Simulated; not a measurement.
# STM images of Ag(100)-p(2x2)-O, top site

Constant-current images of Ag(100)-p(2x2)-O, top site, simulated with PBE, 10 × 10 k-points in the plane, at a sample bias of −1 V and +1 V. Heights count from the topmost atom.

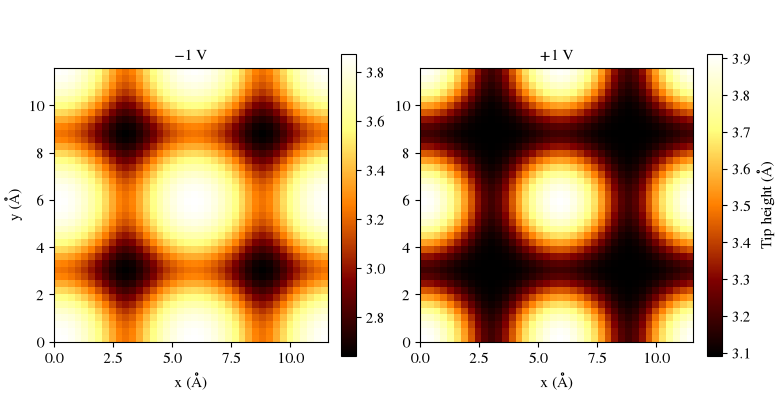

At −1 V, where electrons tunnel out of filled states of the sample, the tip stands highest over an O atom of the outermost layer, and its height varies by 1.23 Å. At +1 V, where electrons tunnel into empty states of the sample, the tip stands highest over an O atom of the outermost layer, and its height varies by 0.82 Å. Both polarities show the maximum at the same kind of site. The images rest on the density of states at the tip's centre (Tersoff–Hamann), without a real tip's shape or forces.

Cost of the run (SCF and DOS, PBE, Ag16O, 17 atoms, k-mesh 10×10×1, cutoff 420 eV): 2.5 min of wall time on 8 threads of Arm Neoverse N1, shared host.
